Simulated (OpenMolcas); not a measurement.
C2H2CuF2S2 (charge −2): single-point calculation (part 1 of 2)

C2H2CuF2S2, charge −2, multiplicity 2, computed with CASPT2/ANO-RCC-VDZ, DKH2 (OpenMolcas 26.06).

The geometry comes from this level: GFN2-xTB.

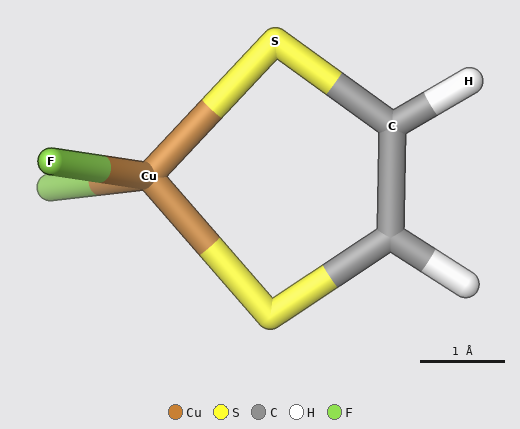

Fig. 1: The structure (stick view, seen at a tilt). Sticks mark near contacts.

## Input
```
&GATEWAY
XBAS
Cu.ANO-RCC-VDZ
S.ANO-RCC-VDZ
C.ANO-RCC-VDZ
H.ANO-RCC-VDZ
F.ANO-RCC-VDZ
End of Basis
ZMAT
Cu1
S2 1 2.236306
C3 2 1.740809 1 97.09692
C4 3 1.340493 2 124.81088 1 3.04443
S5 4 1.740522 3 124.76838 2 -3.78792
H6 3 1.076452 4 121.5965 5 177.71879
H7 4 1.076876 3 121.72467 6 -0.76006
F8 1 1.884015 2 122.82609 3 -116.2945
F9 1 1.880754 8 102.65356 5 -130.32185
End of ZMAT
RICD
&SEWARD
Relativistic=R02E00
&RASSCF
FileOrb=$CurrDir/step2.RasOrb
Spin=2
Nactel=9 0 0
Inactive=43
Ras2=5
OrbListing=Nothing
OrbAppear=Compact
&CASPT2
Imaginary=0.3
```

Machine: 1 thread of Arm Neoverse V1, 24 GiB of memory available, shared host.

Launched with:
```bash
export MOLCAS_MEM=1860
pymolcas step7.input > step7.log
```

## Output
```
--- Start Module: gateway ---

                                              &GATEWAY

                       available to each process: 1.9 GB of memory, 1 thread

++    Symmetry information:
      ---------------------

                    Character Table for C1

                             E
                    a        1  x, y, xy, Rz, z, xz, Ry, yz, Rx, I
--

++    Basis set information:
      ----------------------

      Basis set label: CU.ANO-RCC...5S4P2D.

      Electronic valence basis set:
      ------------------
      Associated Effective Charge  29.000000 au
      Associated Actual Charge     29.000000 au
      Nuclear Model: Point charge

      Shell  nPrim  nBasis  Cartesian Spherical Contaminant
         s      21       5        X
         p      15       4        X
         d      10       2                 X

      Basis set label: S.ANO-RCC...4S3P.

      Electronic valence basis set:
      ------------------
      Associated Effective Charge  16.000000 au
      Associated Actual Charge     16.000000 au
      Nuclear Model: Point charge

      Shell  nPrim  nBasis  Cartesian Spherical Contaminant
         s      17       4        X
         p      12       3        X

      Basis set label: C.ANO-RCC...3S2P.

      Electronic valence basis set:
      ------------------
      Associated Effective Charge   6.000000 au
      Associated Actual Charge      6.000000 au
      Nuclear Model: Point charge

      Shell  nPrim  nBasis  Cartesian Spherical Contaminant
         s      14       3        X
         p       9       2        X

      Basis set label: S.ANO-RCC...4S3P.

      Electronic valence basis set:
      ------------------
      Associated Effective Charge  16.000000 au
      Associated Actual Charge     16.000000 au
      Nuclear Model: Point charge

      Shell  nPrim  nBasis  Cartesian Spherical Contaminant
         s      17       4        X
         p      12       3        X

      Basis set label: H.ANO-RCC...2S.

      Electronic valence basis set:
      ------------------
      Associated Effective Charge   1.000000 au
      Associated Actual Charge      1.000000 au
      Nuclear Model: Point charge

      Shell  nPrim  nBasis  Cartesian Spherical Contaminant
         s       8       2        X

      Basis set label: F.ANO-RCC...3S2P.

      Electronic valence basis set:
      ------------------
      Associated Effective Charge   9.000000 au
      Associated Actual Charge      9.000000 au
      Nuclear Model: Point charge

      Shell  nPrim  nBasis  Cartesian Spherical Contaminant
         s      14       3        X
         p       9       2        X
--

++    Molecular structure info:
      -------------------------

                    ************************************************
                    **** Cartesian Coordinates / bohr, angstrom ****
                    ************************************************

     Center  Label                x              y              z                     x              y              z
        1      CU1              0.000000       0.000000       0.000000              0.000000       0.000000       0.000000
        2      S2               0.000000       0.000000       4.226006              0.000000       0.000000       2.236306
        3      C3               3.264449       0.000000       4.632436              1.727472       0.000000       2.451380
        4      C4               4.956073       0.110461       2.750116              2.622641       0.058453       1.455299
        5      S5               4.203110       0.095745      -0.451614              2.224190       0.050666      -0.238984
        6      H6               3.841627      -0.053495       6.582301              2.032901      -0.028308       3.483204
        7      H7               6.957579       0.173049       3.112445              3.681792       0.091573       1.647035
        8      F8              -1.325309       2.682206      -1.929991             -0.701323       1.419362      -1.021307
        9      F9              -1.975382      -2.762852      -1.047004             -1.045327      -1.462038      -0.554050

                    ***************************************
                    *    InterNuclear Distances / bohr    *
                    ***************************************

               1 CU1           2 S2            3 C3            4 C4            5 S5            6 H6
    1 CU1      0.000000
    2 S2       4.226006        0.000000
    3 C3       5.667106        3.289652        0.000000
    4 C4       5.669038        5.172341        2.533165        0.000000
    5 S5       4.228387        6.289311        5.170863        3.289110        0.000000
    6 H6       7.621525        4.507004        2.034199        3.994310        7.044778        0.000000
    7 H7       7.623986        7.048253        3.997441        2.035001        4.505063        4.669088
    8 F8       3.560272        6.844485        8.445446        8.244576        6.280031       10.326684
    9 F9       3.554110        6.272169        8.206413        8.409465        6.833727        9.969177

               7 H7            8 F8            9 F9
    7 H7       0.000000
    8 F8      10.016400        0.000000
    9 F9      10.281941        5.554360        0.000000

                    *******************************************
                    *    InterNuclear Distances / angstrom    *
                    *******************************************

               1 CU1           2 S2            3 C3            4 C4            5 S5            6 H6
    1 CU1      0.000000
    2 S2       2.236306        0.000000
    3 C3       2.998903        1.740809        0.000000
    4 C4       2.999926        2.737085        1.340493        0.000000
    5 S5       2.237566        3.328160        2.736303        1.740522        0.000000
    6 H6       4.033137        2.385004        1.076452        2.113698        3.727936        0.000000
    7 H7       4.034440        3.729775        2.115354        1.076876        2.383977        2.470775
    8 F8       1.884015        3.621945        4.469138        4.362842        3.323249        5.464646
    9 F9       1.880754        3.319089        4.342647        4.450097        3.616253        5.275461

               7 H7            8 F8            9 F9
    7 H7       0.000000
    8 F8       5.300450        0.000000
    9 F9       5.440969        2.939241        0.000000

                    **************************************
                    *    Valence Bond Angles / degree    *
                    **************************************
                          Atom centers                 Phi
                      4 C4       3 C3       6 H6       121.60
                      3 C3       4 C4       7 H7       121.72

           ***************************************************************
           *              Valence Dihedral Angles / degree               *
           ***************************************************************
                    Atom centers                       Phi1     Phi2     Theta
           6 H6       3 C3       4 C4       7 H7        121.60   121.72    -0.76
--

            Nuclear Potential Energy            738.52607391 au

--- Stop Module: gateway /rc=_RC_ALL_IS_WELL_ ---
--- Module gateway spent 2 seconds ---

--- Start Module: seward ---

                                              &SEWARD

                       available to each process: 1.9 GB of memory, 1 thread

               SEWARD will generate:
                  Multipole Moment integrals up to order  2
                  Kinetic Energy integrals
                  Nuclear Attraction integrals (point charge)
                  One-Electron Hamiltonian integrals
                  Velocity integrals
                  Relativistic Douglas-Kroll-Hess integrals:
                    - Parametrization         : EXP
                    - DKH order of Hamiltonian: 2
                    - DKH order of Properties : 0
                         - multipole moment operators
                         - electric potential operators
                         - contact operators
                  Orbital angular momentum around (  0.9493   0.0156   0.8512 )
                  Velocity quadrupole around (  0.9493   0.0156   0.8512 )
                  Atomic mean-field integrals
                  RI decomposed two-electron repulsion integrals stored Cholesky style
                   - acCD auxiliary basis
                   - CD Threshold:   1.00E-04

                   Integrals are discarded if absolute value <: 1.00E-14
                   Integral cutoff threshold is set to       <: 1.00E-16

            Nuclear Potential Energy            738.52607391 au

      Basis set specifications :
      Symmetry species         a
      Basis functions           93

--- Stop Module: seward /rc=_RC_ALL_IS_WELL_ ---
--- Module seward spent 2 seconds ---

--- Start Module: rasscf ---

                                              &RASSCF

                       available to each process: 1.9 GB of memory, 1 thread

      Header of the ONEINT file:
      --------------------------

      OrdInt status: non-squared

      Cartesian coordinates in angstrom:
      -----------------------------------------------------
      No.  Label        X            Y            Z
      -----------------------------------------------------
       1   CU1        0.00000000   0.00000000   0.00000000
       2   S2         0.00000000   0.00000000   2.23630600
       3   C3         1.72747193   0.00000000   2.45137970
       4   C4         2.62264071   0.05845320   1.45529859
       5   S5         2.22419015   0.05066614  -0.23898395
       6   H6         2.03290122  -0.02830808   3.48320358
       7   H7         3.68179234   0.09157347   1.64703485
       8   F8        -0.70132307   1.41936241  -1.02130741
       9   F9        -1.04532697  -1.46203806  -0.55405040
      -----------------------------------------------------
      Nuclear repulsion energy =  738.52607391

++    Wave function specifications:
      -----------------------------

      Number of closed shell electrons          86
      Number of electrons in active shells       9
      Max number of holes in RAS1 space          0
      Max nr of electrons in RAS3 space          0
      Number of inactive orbitals               43
      Number of active orbitals                  5
      Number of secondary orbitals              45
      Spin quantum number                      0.5
      State symmetry                             1
--

++    Orbital specifications:
      -----------------------

      Symmetry species                           1
                                                 a
      Frozen orbitals                            0
      Inactive orbitals                         43
      Active orbitals                            5
      RAS1 orbitals                              0
      RAS2 orbitals                              5
      RAS3 orbitals                              0
      Secondary orbitals                        45
      Deleted orbitals                           0
      Number of basis functions                 93
--

++    CI expansion specifications:
      ----------------------------

      Number of CSFs                             5
      Number of determinants                     5
      Number of root(s) required                 1
      Root chosen for geometry opt.              1
      CI root used                               1

      highest root included in the CI            1
      max. size of the explicit Hamiltonian      5
--

++    Optimization specifications:
      ----------------------------

      RASSCF algorithm: LK RI/DF
      Maximum number of macro iterations       200
      Maximum number of SX iterations          100
      Threshold for RASSCF energy            1.000E-08
      Threshold for max MO rotation          1.000E-01
      Threshold for max BLB element          1.000E-04
      Level shift parameter                  5.000E-01
      Make Quasi-Newton update
--

      The MO-coefficients are taken from the file:
      step2.RasOrb
      Title: RASSCF average (pseudo-natural) orbitals

      Total molecular charge   -2.00

      ************************************************************************************************************************
      *                                            Wave function control section                                             *
      ************************************************************************************************************************

                                         RASSCF iterations: Energy and convergence statistics
                                         ----------------------------------------------------
```

Run time: the OpenMolcas run behind this (9 atoms in its input) needed 12 s of wall time on one thread of Arm Neoverse V1. The machine was shared with other jobs.
